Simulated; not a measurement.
# 1T-BiTeI, 3 layers: how its atoms lie

1T-BiTeI, 3 layers; a = 4.343 Å in the plane. Cell and atoms were relaxed with PBE with D3(BJ) dispersion.

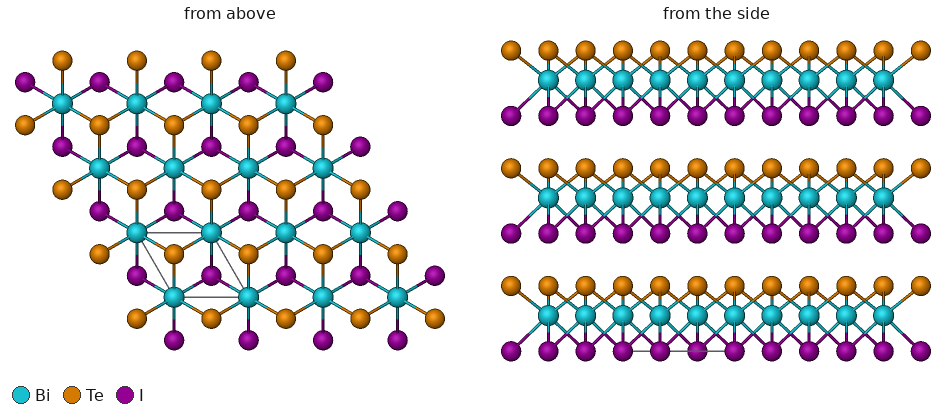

Three layers lie on one another. The gap between them, from the highest nuclei of one to the lowest of the next, measures 3.05 Å, and no bonds cross it. The closest atoms on its two sides are 3.95 Å apart. Around each Bi lie three Te and three I, at the corners of a distorted octahedron, 3.04–3.26 Å away. Seen from above, the upper and lower neighbours of Bi show at different places, turned by about 60°, which tells the octahedron from a prism.

Cost of the run (cell relaxation, PBE-D3(BJ), BiTeI, 9 atoms, k-mesh 12×12×1, cutoff 420 eV): 11 min of wall time on 4 threads of Arm Neoverse V1, shared host.
